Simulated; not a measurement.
# A vibronic line shape

A model of a colour centre with displaced harmonic modes; the modes are chosen for illustration and stand for no material. The left panel shows three vibrations and how strongly an electronic transition excites each, the right one the spectrum that follows at 4 K. The transition without any vibration lies at 1.242 eV (dashed).

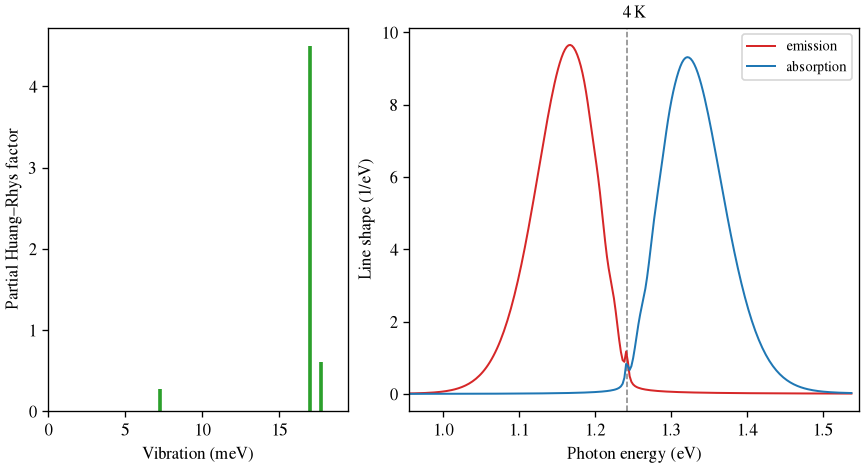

The Huang–Rhys factors add up to 5.38, the mean number of quanta that the transition leaves behind at low temperature. The mode at 17.0 meV carries the largest part of the relaxation energy, which is 0.09 eV in all. At absolute zero the zero-phonon line has a share exp(−5.38) = 0.0046 of the line shape, before the factor of the photon energy that emission and absorption add, so the spectrum is all sideband. Emission peaks at 1.168 eV and absorption at 1.322 eV, on either side of the zero-phonon line.

Values given without a source come from calculations.

Measured cost: 0.26 s on 1 thread of Arm Neoverse N1, shared host (sum-sidebands (post-processing)).
